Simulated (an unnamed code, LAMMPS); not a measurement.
# Amorphous carbon (96 atoms): cheaper and dearer calculations compared, part 3 of 4

One fixed geometry of amorphous carbon (96 atoms) is solved on a ladder of settings. A setting counts as converged where the r.m.s. difference of forces stays under 1 % of the r.m.s. force.

unnamed code; Kohn-Sham DFT, PBE, PAW (set soft_2), plane waves.

The cell: 96 C. The quench rate of 200 K/ps is orders of magnitude faster than experiment. The starting topology of bonds comes from the classical model.

So far. Step 9 (Cutoff 200 eV): Forces differ from the reference by 385 meV/Å r.m.s., 21 % of their size, far over a tolerance of 1 %; the energy by +1625 meV/atom and the pressure by +23 GPa. The setting is coarser than the default on purpose. Step 10 (Own harder PAW set (820 eV)): Forces differ from the reference by 1.9 meV/Å r.m.s., 0.10 % of their size; the pressure by -0.025 GPa. It took 2.8 min and 12 cycles; the reference's time can't be set against it, since the two runs asked for unlike analyses.

## 11. Support functions high

With localised support functions most steps grow linearly with size, though the diagonalisation grows faster unless the density matrix is cut; this run measures error and cost at this size. The level high gives here a grid of 54×54×54 points and a radius of 3.79 Å.

This step: Kohn-Sham DFT, PBE, PAW (set soft_2), localised support functions (high) (unnamed code).

input.yaml reads:

```yaml
crystal:
  lattice:
    - [8.9253, 0.0, 0.0]
    - [0.0, 8.9253, 0.0]
    - [0.0, 0.0, 8.9253]
  atoms:
    [... the 96 atom lines of step 3 ...]
kpoints:
  mp_grid: { grid: [2, 2, 2] }
hamiltonian:
  xc: pbe
scf:
  occupations: { method: fermi_dirac, width: 0.025 }
  eigensolver: { kind: { support_functions: { accuracy: high } } }
  max_iter: 150
output:
  forces: true
  stress: true
  eigenvalues: true
```

Command:

```
$ dft run input.yaml --threads 4 --pin off --max-ram 8192MiB --backend cpu --events-out ev --progress --plain --runs-dir out
```

Numbers of over 12 decimals in the logs are rounded to 6 here.

Output:

```text
[...]
Crystal: 96 atoms, lattice volume = 710.998 Å³
Basis set: ecut = 420 eV, 13949 PW (Γ), exchange–correlation on 144×144×144 points (8 copies of the dense FFT grid, shifted against one another)
Bands: 231, of which v1, the nominal top of the filled ones, is band 192 counted from 1 (191 counted from 0)
Symmetry: 1 space group operations
k-points: 8
[...]
Eigensolver: Support functions (high, 54×54×54 points, laid for a spacing of at most 0.176269 Å, radius 3.785632 Å, 1 species' potentials softened for the grid, 1 wholly corrected for its errors in the mean over positions, 1 with the egg-box correction, energy correction by stochastic trace)
[...]
SCF iter   1: F=—  HF=-23991.220849 eV  |F-HF|=—  |Δ(HF+E_count)|=         —  Δρ=1.13e-1  dr2=9.05e1  ethr=1.00e-1
[...]
SCF iter  17: F=—  HF=-23987.271234 eV  |F-HF|=—  |Δ(HF+E_count)|=   8.91e-5  Δρ=1.11e-6  dr2=2.07e-8  ethr=1.67e-11  κ⁻¹=8.9e-5(r=7)
SCF iter  18: F=-23987.271313 eV  HF=-23987.271313 eV  |F-HF|=7.20e-10  |Δ(HF+E_count)|=   7.92e-5  Δρ=5.99e-7  dr2=5.59e-9  ethr=5.39e-12
SCF 1 converged in 18 iterations: F = -23987.273099 eV  dr2 = 5.59e-9
[...]
SCF converged after 18 iterations
[...]
Free energy (F): -23987.273099 eV
[...]
Internal energy: -23987.232216 eV  (E = F + TS)
E sigma→0 (E₀):  -23987.252658 eV
Entropy (-TS):   -0.040883 eV (-0.426 meV/atom)
Fermi energy:    9.442300 eV
[...]
Σ components = -23987.273099   (vs F -23987.273099, Δ=0.00e0)
--- Forces (eV/Å), atoms counted from 1 ---
  atom   1  C      1.06558441     1.32891961    -4.97379680
  atom   2  C      1.76052177    -0.57786615     0.54234299
  atom   3  C     -1.63354181    -0.78236297    -2.84669817
  atom   4  C     -0.19702040    -0.85010152    -3.63365288
[...]
atom  96  C     -0.10446154     1.24500466    -1.09104596
  max |Σ_I F_I| component: 2.47e-4 eV/Å
--- Stress (GPa, compression-positive) ---
        4.968253       3.235893       2.231939
        3.235894       3.719488      -7.983882
        2.231939      -7.983883     -14.200952
  P = ⅓ Tr σ = -1.8377 GPa (-18.377 kbar)
--- Band table (eV; the first three rows and the last of 8) ---
[...]
```

Run time: 4.9 min. Hardware: 4 threads of Arm Neoverse V2, shared host; peak memory 3.3 GiB.

Keys that differ from the reference: support_functions.accuracy = "high" and scf.max_iter = 150.

Forces differ from the reference by 0.94 meV/Å r.m.s., 0.051 % of their size, well within a tolerance of 1 %; the energy by -3.6 meV/atom and the pressure by -0.022 GPa. It took 4.9 min and 18 cycles; the reference's time can't be set against it, since the two runs asked for unlike analyses.

## 12. Another try, on a changed input

The input is spoilt on purpose; the run shows how that looks.

This step: Kohn-Sham DFT, PBE, PAW (set soft_2), plane waves (unnamed code).

input.yaml, the sections that differ from step 11:

```yaml
scf:
  max_iter: 50
output:
  forces: true
# crystal, kpoints, hamiltonian: as in step 11
```

Output:

```text
Error: YAML parse error: `scf.occupations.method` is required: fixed only where the cell keeps a band gap throughout the run, explicit beside scf.occupations.values (under evaluate: without them), else a smearing such as fermi_dirac (scf.occupations.width is optional; its entry in the input reference gives the default)
```

Wall time 0.02 s (4 threads); peak memory 0.026 GiB.

The run ended with an error.

The program's message: “Error: YAML parse error: `scf.occupations.method` is required: fixed only where the cell keeps a band gap throughout the run, explicit beside scf.occupations.values (under evaluate: without them), els …”

The fault in the input: no occupation method (scf.occupations.method removed and scf.occupations.width removed). The fix is to set scf.occupations.method back to "fermi_dirac" and set scf.occupations.width back to 0.025.

## 13. Changed: crystal.symmetry.detect = false

Changed here: crystal.symmetry.detect = false.

input.yaml reads:

```yaml
crystal:
  lattice:
    - [8.9253, 0.0, 0.0]
    - [0.0, 8.9253, 0.0]
    - [0.0, 0.0, 8.9253]
  atoms:
    [... the 96 atom lines of step 3 ...]
  symmetry: { detect: false }
kpoints:
  mp_grid: { grid: [2, 2, 2] }
hamiltonian:
  xc: pbe
scf:
  occupations: { method: fermi_dirac, width: 0.025 }
output:
  forces: true
  stress: true
  populations: true
  dos:
    method: { smearing: { sigma: 0.15 } }
    de: 0.1
    projected: { site_lists: { C: [C] } }
  eigenvalues: true
```

Output:

```text
[...]
Crystal: 96 atoms, lattice volume = 710.998 Å³
Basis set: ecut = 420 eV, 13949 PW (Γ), exchange–correlation on 120×120×120 points (8 copies of the dense FFT grid, shifted against one another)
Bands: 288, of which v1, the nominal top of the filled ones, is band 192 counted from 1 (191 counted from 0)
Symmetry: 1 space group operations
k-points: 8
[...]
SCF iter   1: F=—  HF=-23987.378319 eV  |F-HF|=—  |Δ(HF+E_count)|=         —  Δρ=1.67e-2  dr2=3.54e0  ethr=1.77e-3  ⟨swp⟩=6.0  Hψ=10042  notcnv=0  defer=390
[...]
SCF iter   9: F=—  HF=-23986.923389 eV  |F-HF|=—  |Δ(HF+E_count)|=   1.92e-7  Δρ=2.51e-6  dr2=2.05e-7  ethr=3.34e-10  ⟨swp⟩=2.9  Hψ=3233  notcnv=0  defer=651
SCF iter  10: F=-23986.923389 eV  HF=-23986.923389 eV  |F-HF|=1.17e-8  |Δ(HF+E_count)|=   2.24e-8  Δρ=1.03e-6  dr2=3.17e-8  ethr=2.60e-11  ⟨swp⟩=16.2  Hψ=12533  notcnv=0
SCF 1 converged in 10 iterations: F = -23986.923389 eV  dr2 = 3.17e-8
[...]
SCF converged after 10 iterations
Free energy (F): -23986.923389 eV
[...]
Internal energy: -23986.882488 eV  (E = F + TS)
E sigma→0 (E₀):  -23986.902939 eV
Entropy (-TS):   -0.040901 eV (-0.426 meV/atom)
Fermi energy:    9.443073 eV
[...]
Σ components = -23986.923389   (vs F -23986.923389, Δ=0.00e0)
--- Forces (eV/Å), atoms counted from 1 ---
  atom   1  C      1.06583986     1.32912537    -4.97529167
  atom   2  C      1.75995874    -0.57677477     0.54306208
  atom   3  C     -1.63311073    -0.78244851    -2.84658555
  atom   4  C     -0.19625669    -0.84993921    -3.63297151
[...]
atom  96  C     -0.10367058     1.24530800    -1.09119723
  max |Σ_I F_I| component: 2.35e-5 eV/Å
--- Stress (GPa, compression-positive) ---
        4.988319       3.233010       2.231441
        3.233011       3.740390      -7.979146
        2.231440      -7.979146     -14.175076
  P = ⅓ Tr σ = -1.8155 GPa (-18.155 kbar)
--- Band table (eV; the first three rows and the last of 8) ---
[...]
--- Löwdin populations: 96 sites ---
  site symbol       q [e]
     0      C      3.9674
     1      C      3.9309
     2      C      4.0194
[...]
95      C      3.9437
  spilling = 0.007092 (of n_electrons = 384.000000)
```

Elapsed: 60 s, on 4 threads; peak memory 4.5 GiB.

Forces differ from the reference by 0.001 meV/Å r.m.s., 0 % of their size.

## 14. The ladder side by side

Each row is set against the plane-wave reference (Kohn-Sham DFT, PBE, PAW (set soft_2), plane waves; r.m.s. force component 1.86 eV/Å). Energies are set beside the reference only for runs with its functional, potentials and electron count. The program adds a Pulay correction for the finite basis to its stress, so pressure follows the cutoff otherwise than in a code without one. Times are for 4 threads of Arm Neoverse V2, shared host. The reference's time includes the DOS, ELF and grids, which some other runs skip.

```csv
run,"Δ force, r.m.s. (meV/Å)",share of r.m.s. force (%),Δ energy (meV/atom),Δ pressure (GPa),cycles,time,host memory (GiB)
reference,-,-,-,-,10,68 s,4.5
functional revPBE,26.6,1.43,-,3.50,10,61 s,4.5
Γ point alone,192,10.3,-2.78,-0.0626,9,6.9 s,0.89
cutoff 350 eV,14.9,0.799,26.6,-0.132,10,48 s,3.6
support functions low,1.11,0.0594,-3.63,-0.0158,13,2.2 min,1.9
dispersion D3(BJ)+ATM,61.2,3.29,-,-0.752,10,63 s,4.5
cutoff 200 eV,385,20.7,1625,23.5,10,25 s,1.9
own harder PAW set (820 eV),1.93,0.104,-,-0.0245,12,2.8 min,6.3
support functions high,0.943,0.0507,-3.64,-0.0223,18,4.9 min,3.3
crystal.symmetry.detect = false,0.001,0,-,0,10,60 s,4.5
```

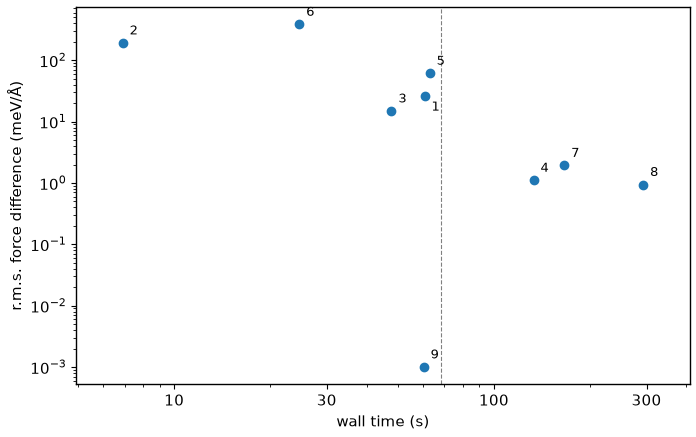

Force difference from the reference against wall time; the dashed line marks the reference's time. Points: 1 functional revPBE; 2 Γ point alone; 3 cutoff 350 eV; 4 support functions low; 5 dispersion D3(BJ)+ATM; 6 cutoff 200 eV; 7 own harder PAW set (820 eV); 8 support functions high; 9 crystal.symmetry.detect = false.

## 15. What the reference run shows

The comparisons rest on this run, so its electronic structure is set out here.

Neighbours are counted within 1.85 Å (C-C).

Length of the force by element and coordination:

```csv
element,coordination,atoms,mean length of the force (eV/Å),spread,least,most
C,all,96,2.95,1.30,0.176,7.73
C,2,1,5.53,0,5.53,5.53
C,3,76,3.00,1.37,0.176,7.73
C,4,19,2.62,0.746,1.31,4.16
```

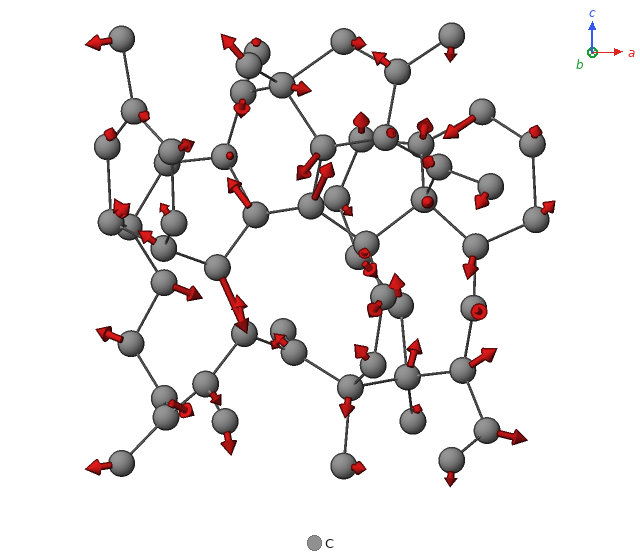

Forces as arrows; the longest in the cell is 7.73 eV/Å. Drawn is a slice 4 Å thick, seen along the normal of the ac plane.

The mean of these charges, 0.028 e, is only the charge that the projection spills.

Löwdin charges by element and coordination (they lack the spilled electrons, 0.028 e an atom on average):

```csv
element,coordination,atoms,mean charge (e),spread,least,most
C,all,96,0.0284,0.0277,-0.0487,0.0784
C,2,1,0.0086,0,0.0086,0.0086
C,3,76,0.0236,0.0286,-0.0487,0.0784
C,4,19,0.0484,0.0098,0.0341,0.0717
```

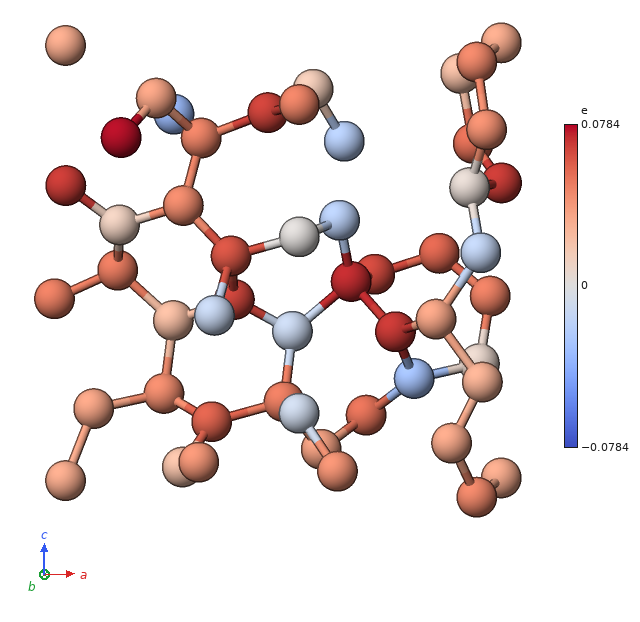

Atoms coloured by Löwdin charge. Drawn is a slice 4 Å thick, seen along the normal of the ac plane. Bonds to atoms that aren't drawn are left out.

States in the cell by windows of 1 eV, zero at the Fermi level; the larger projections on atomic orbitals stand beside the total:

```csv
from (eV),to (eV),total,C p,C s
-14,-13,14.1,7.5,6.5
-13,-12,16.6,9.9,6.5
-12,-11,16.4,10.8,5.5
-11,-10,18.8,14.0,4.7
-10,-9,21.2,17.5,3.6
-9,-8,26.9,23.5,3.2
-8,-7,29.5,26.8,2.5
-7,-6,32.9,30.6,2.1
-6,-5,30.3,28.6,1.6
-5,-4,22.1,21.0,1.0
-4,-3,13.7,12.8,0.8
-3,-2,16.6,15.4,1.1
-2,-1,20.9,19.4,1.3
-1,0,21.6,20.0,1.4
0,1,22.9,20.9,1.6
1,2,17.6,15.9,1.3
2,3,17.7,15.8,1.4
3,4,14.8,13.0,1.2
4,5,8.4,6.3,1.6
```

The curve was stored every 0.10 eV, coarse against its broadening of 0.08 eV, so these counts are rough.

Between -21 and -14 eV lie 82 more states.

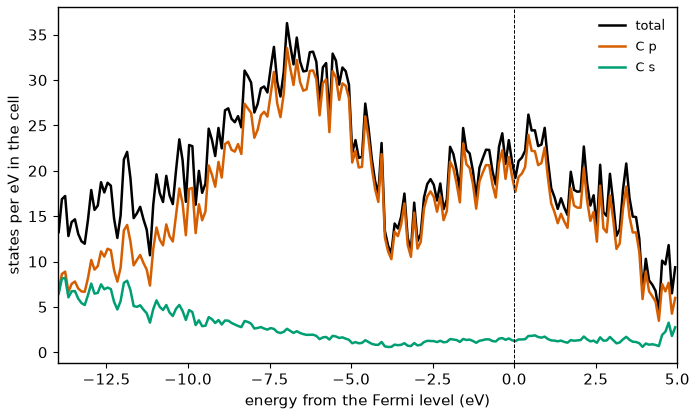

Total and projected density of states, with the broadening of the input.

The levels nearest the highest filled one (over half full), pooled over k-points and spins:

```csv
level less the highest filled one (eV),occupation
-0.0687,1.92
-0.0552,1.86
-0.0189,1.53
-0.0163,1.49
-0.0089,1.37
0,1.21
0.0121,0.97
0.0355,0.538
0.0371,0.514
0.0495,0.347
0.062,0.226
0.0852,0.096
```

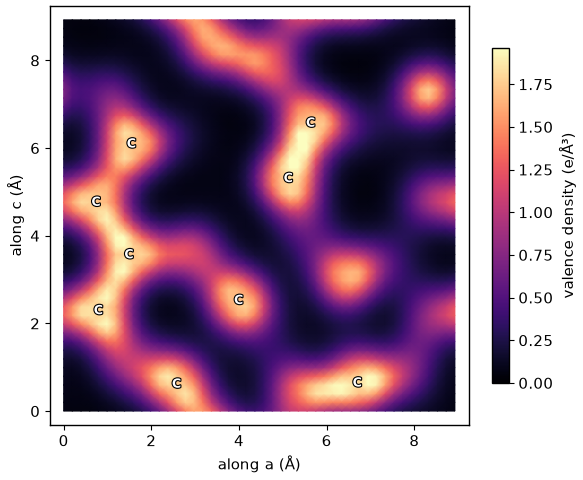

Valence density in the ac plane at fractional y = 0.235, with atoms of C within 0.2 Å of it. It is the smooth field of the valence electrons, not physical close to the nuclei.

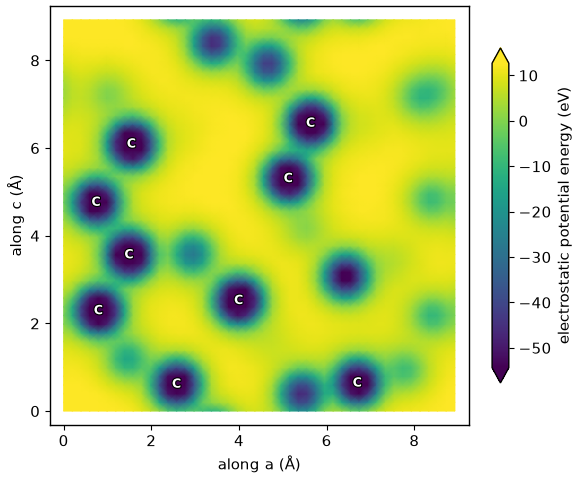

Electrostatic potential energy in the ac plane at fractional y = 0.235, with atoms of C within 0.2 Å of it. With pseudopotentials it is smooth inside the atoms' cores, unlike the true potential.

Löwdin charges run from -0.05 to +0.08 e, about a mean that is the spilled charge alone. Within 0.4 eV of the Fermi level the largest share is C p (93 % of the projected weight).

[end of part 3 of 4]

[Logs are printed without paths, hosts, clocks, repeated set-up lines and the standing remarks that a program may print on its own settings, such as how far it seeks lower states.]

[Hosts, paths, dates, database ids (printed as entryN), source tags and the programs' standing remarks are cut or masked in the printed files.]
